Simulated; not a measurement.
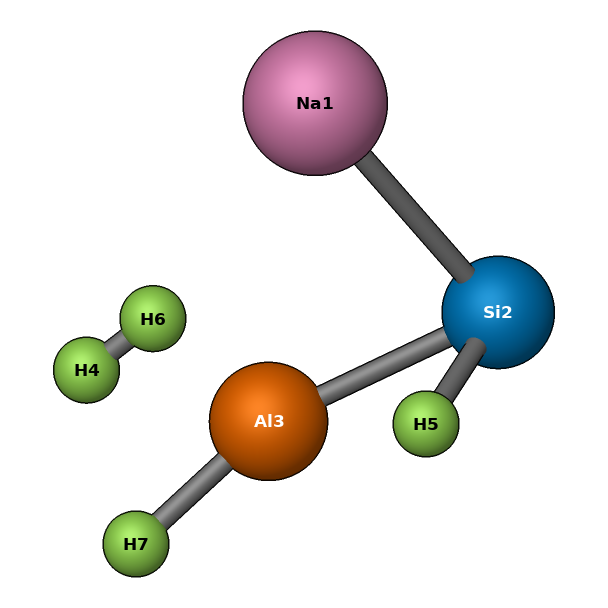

The questions are on Mulliken charges. The geometry was computed by an optimisation with PBE-D4/def2-SVP. No frequency run is at hand to confirm it as a minimum. Properties computed with RKS PBE-D4/def2-SVP.

Give the Mulliken charges atom by atom.

```tsv
atom	value (e)
Na1	0.31
Si2	−0.27
Al3	0.09
H4	0.02
H5	−0.07
H6	0.02
H7	−0.10
```

Mulliken values depend strongly on the basis set and can even reverse the polarity of a bond.

Cost: the run behind this (7 atoms in its input) took 23 s of wall time on 2 threads of Arm Neoverse V2. The host was shared, so the time is rough. The program was a development build.
